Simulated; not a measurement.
# Neighbours in SnO, shell by shell

SnO, hexagonal, space group P6₃/mmc (No. 194), with a = 3.336 Å and c = 6.390 Å. Cell and atoms were relaxed with LDA.

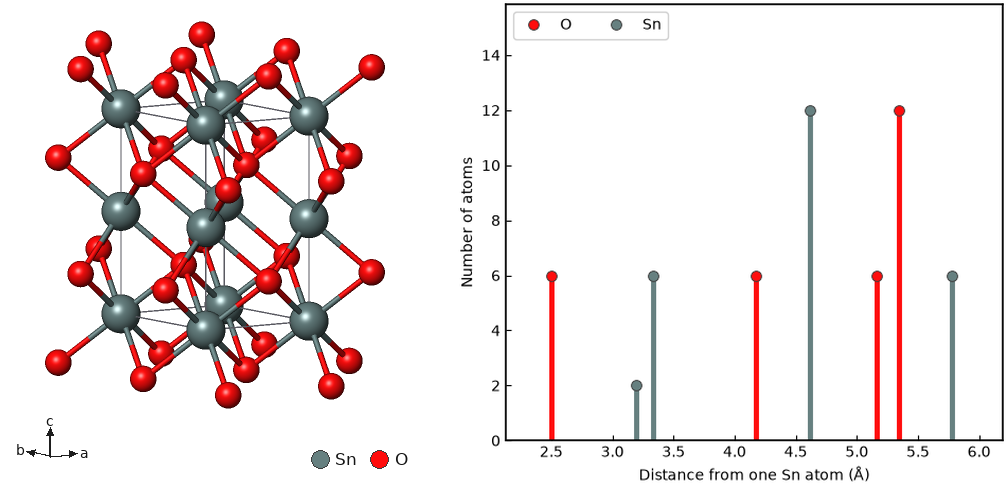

Counting outward from one Sn, the atoms come in shells: 6 O at 2.50 Å, 2 Sn at 3.19 Å, 6 Sn at 3.34 Å and 6 O at 4.17 Å. These are the distances at which a pair distribution function of the crystal peaks. The nearest other Sn atoms lie 3.19 Å away, 1.28 times as far as the first shell.

| distance (Å) | element | atoms |
| --- | --- | --- |
| 2.503 | O | 6 |
| 3.195 | Sn | 2 |
| 3.336 | Sn | 6 |
| 4.171 | O | 6 |
| 4.619 | Sn | 12 |
| 5.165 | O | 6 |
| 5.341 | O | 12 |
| 5.779 | Sn | 6 |

The structure was constructed for the calculation and doesn't come from an experiment.

The run (cell relaxation, LDA, SnO, 4 atoms, k-mesh 15×15×8, cutoff 420 eV) took 18 s on 2 threads of Arm Neoverse V1, shared host.
